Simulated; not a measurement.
## Electronic structure of CH6BFOSi (SMILES CB(F)[SiH2]O) in real space

```xyz
11

C    -0.3834   -1.3019    1.0439
B     0.7510   -0.4311    0.4263
F     2.0081   -0.6301    0.8324
Si    0.4641    1.0402   -0.9659
O    -1.1202    1.1508   -1.4730
H    -0.9677   -0.6863    1.7420
H    -0.0168   -2.1689    1.5986
H    -1.0991   -1.6319    0.2849
H     1.2433    0.7476   -2.1998
H     0.9428    2.3508   -0.4235
H    -1.7569    1.5036   -0.8456
```

All numbers below come from an electronic-structure code, RKS PBE0-D4/def2-mTZVP.

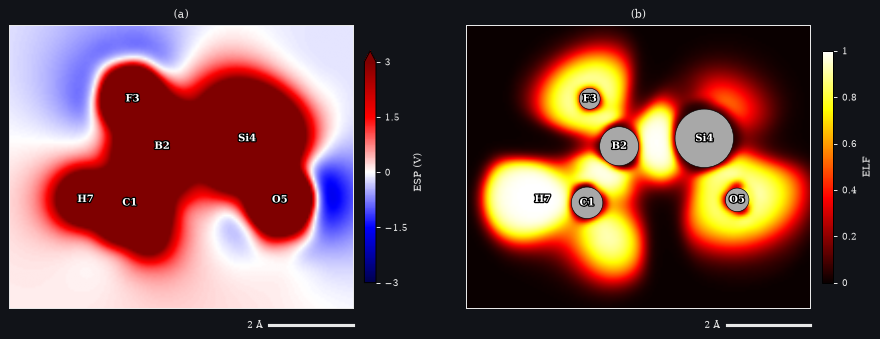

Figure 1. (a) electrostatic potential; (b) ELF on the plane of atoms B2, Si4 and O5. Grey discs cover the atomic cores in the ELF map.

> Describe what can be read from this map.

- The section cuts through C, B, F, Si, O and H sites.
- B–F (1.34 Å): the ELF peaks at about 0.90 between the atoms; a shared but strongly polarised pair.
- C–B (1.56 Å): the ELF peaks at about 1 between the atoms (localised, covalent bonding).
- Si–O (1.67 Å): the ELF peaks at about 0.90 between the atoms; a polar covalent bond.
- Si–B (2.05 Å): the ELF peaks at about 1 between the atoms; localised, covalent bonding.
- C–H (1.09 Å): the ELF climbs to about 1 towards the hydrogen, as it does in any bond to H: an ordinary covalent bond to hydrogen.
- The ELF also peaks beside O5 and F3, away from the bonds: lone-pair regions.
- In this plane, outside the dense part of the molecule, the potential is most negative (−1.6 V) near O5.

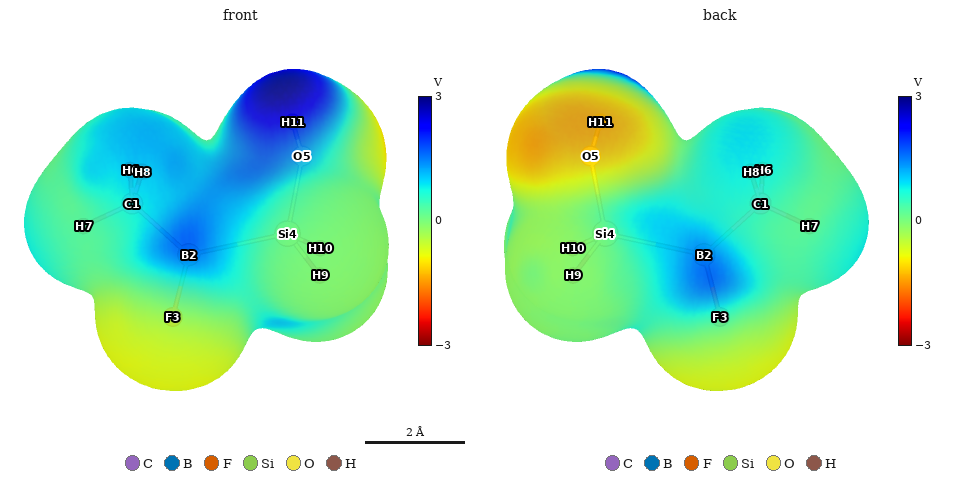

Figure 2. The molecular electrostatic potential painted on the density surface at 0.002 e/bohr³, seen from the front and from behind; the colour scale runs from red (negative) to blue (positive).

> Describe the electrostatic potential map.

The most negative region (about −1.4 V) lies over O5, the most positive (about +2.7 V) over H11. O5 is a likely acceptor of a hydrogen bond.

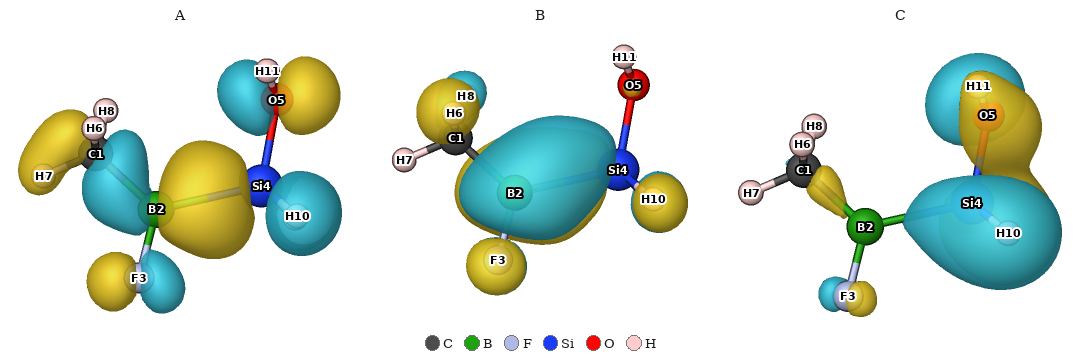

Figure 3. Three frontier orbitals at ±0.1 Å⁻³ᐟ² (yellow and cyan are the two phases), in no order.

> Order the three orbitals by energy and name them.

C is the HOMO−1 (−9.13 eV). Its weight (Hirshfeld) is mainly on O5 (about 30 %), Si4 (about 25 %), H10 (about 20 %) and H9 (about 15 %). A is the HOMO (−7.57 eV). Its weight (Hirshfeld) is mainly on Si4 (about 25 %), B2 (about 25 %), O5 (about 15 %), C1 (about 10 %), F3 (about 10 %) and H10 (about 5 %). B is the LUMO (−1.18 eV). It lies mainly on B2 (about 50 %), Si4 (about 20 %), F3 (about 10 %) and C1 (about 10 %).

> What is the HOMO–LUMO gap?

6.39 eV between the orbital energies.

Timing: the PBE0-D4/def2-mTZVP relaxation behind this (11 atoms in its input) took 43 s on 2 threads of Intel Xeon 6975P-C (Granite Rapids), with a peak memory of 0.28 GiB. Launch command: `dft run input.yaml --threads 2 --pin off --max-ram 3072MiB --backend cpu --events-out ev --progress --plain --runs-dir out`. The host was shared, so the time is rough. The program was a development build.
